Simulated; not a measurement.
## A ladder of methods for GeSiH4F2 (SMILES F[SiH](F)[GeH3])

GeSiH4F2: 8 atoms, total charge 0, spin state singlet. SMILES: `F[SiH](F)[GeH3]`. The shape was relaxed beforehand at r2SCAN/def2-SVP.

Quantity: the adiabatic ionisation energy (to the doublet cation, shapes relaxed at r2SCAN/def2-SVP, no zero-point term), in eV. The values are calculated.

```json
{"level": "HF/def2-SVP", "kind": "Hartree–Fock", "program": "unnamed code", "value (eV)": "9.24", "CPU time (all runs)": "3.9 s"}
{"level": "PBE/def2-SVP", "kind": "GGA", "program": "unnamed code", "value (eV)": "9.66", "CPU time (all runs)": "7.3 s"}
{"level": "r2SCAN/def2-SVP", "kind": "meta-GGA", "program": "unnamed code", "value (eV)": "9.81", "CPU time (all runs)": "19 s"}
{"level": "B3LYP/def2-SVP", "kind": "global hybrid", "program": "unnamed code", "value (eV)": "9.87", "CPU time (all runs)": "10 s"}
{"level": "MP2/def2-SVP", "kind": "perturbation theory", "program": "unnamed code", "value (eV)": "9.75", "CPU time (all runs)": "4.7 s"}
```

All-electron rows without a relativistic Hamiltonian named are non-relativistic. The values span 9.24 to 9.87 eV. In the correlated wave-function rows the outer d shell of Ge is correlated, in sets not made for it. Times are those of the runs behind each value, whatever else they computed, on shared processors: orders of magnitude only.

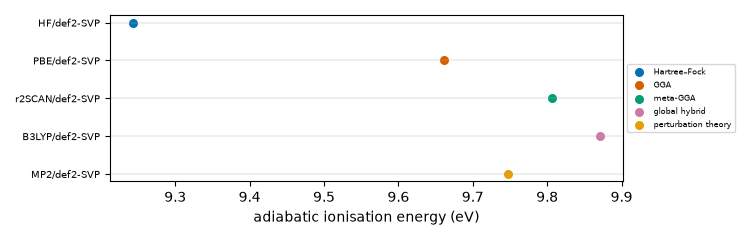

The values of the table, level by level.

Hardware used for the timed runs behind this: one thread of Arm Neoverse V2. The hosts were shared, and the program was a development build.
